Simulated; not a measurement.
**NaAsH (quartet): trial inputs and their diagnosis at a displaced geometry (v2)**

2 inputs are run for NaAsH (quartet) as typed; the log has to tell whether the result can be used and what must change.

Computed with an electronic-structure code, Gaussian basis. Level: the settings change from run to run.

### 1 The geometry

The geometry is a PBE0/def2-TZVP stationary point (not a proven minimum) with its atoms shifted at random (size 0.100 Å). No spin-orbit coupling is included. Outer-core shells of the metal stay frozen. The filled d shell of As counts as core when cores are frozen.

3 atoms, charge 0, spin multiplicity 4.

Atoms are counted from 1 here; the program's logs count them from 0.

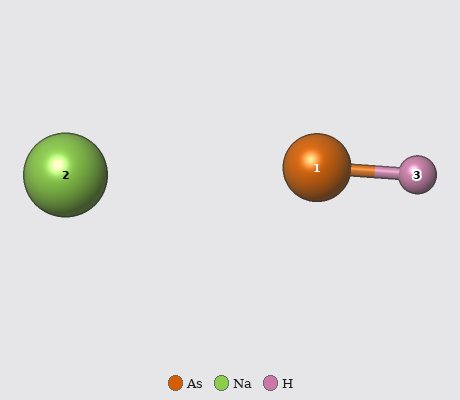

The geometry (arsenic orange, sodium green, hydrogen pink); atoms are numbered from 1 in the order of the file.

### 2 Try 1

Input file in.yaml:

```yaml
crystal:
  periodic: [false, false, false]
  atoms:
    - {symbol: As, position_ang: [0.084376, 0.005225, 0.772031]}
    - {symbol: Na, position_ang: [-0.080498, 0.013599, -3.084875]}
    - {symbol: H, position_ang: [-0.003878, -0.018825, 2.312844]}
basis:
  gaussian: {orbitals: "6-31G*", point_charges: [{charge: 1.00, position_ang: [4.572, -0.635, 0.533]}]}
correlation: {method: sc_nevpt2, electrons: outside_noble_gas, active_space: {window: {electrons: 5, orbitals: 5}}}
magnetization: {spin_polarized: true, initial_magnetization: 3}
```

The run is started by

```console
dft run in.yaml --threads 1 --pin off --events-out ev --progress --plain --max-ram 2393MiB
```

What it wrote:

```text
Error: invalid value for `correlation.active_space`: it starts from restricted Hartree–Fock orbitals; set hamiltonian.xc: hf without magnetization.spin_polarized
```

It took 0.03 s on 1 thread of Arm Neoverse V2, shared host.

**Diagnosis.** The run was refused. An active space is asked on unrestricted orbitals. To mend it, drop spin_polarized: true.

### 3 Try 2

Input file in.yaml:

```yaml
crystal:
  periodic: [false, false, false]
  atoms:
    - {symbol: As, position_ang: [0.084376, 0.005225, 0.772031]}
    - {symbol: Na, position_ang: [-0.080498, 0.013599, -3.084875]}
    - {symbol: H, position_ang: [-0.003878, -0.018825, 2.312844]}
basis:
  gaussian: {orbitals: def2-mTZVP}
magnetization: {spin_polarized: false, initial_magnetization: 3}
correlation: {method: sc_nevpt2, electrons: outside_noble_gas}
scf: {lower_state_search: off}
```

The command is unchanged.

What it wrote:

```text
Error: this correlation method needs an active space: name one as the reference
```

Run time: 0.03 s. Hardware: 1 thread of Arm Neoverse V2, shared host.

Diagnosis: The run was refused. This method needs an active space and has none. To mend it, add an active_space block.

### 4 Summary

```csv
try,level,ended,cause,time
1,"NEVPT2(5,5)/6-31G*",refused,an active space is asked on unrestricted orbitals,0.03 s
2,'sc_nevpt2'/def2-mTZVP,refused,this method needs an active space and has none,0.03 s
```

2 refused.
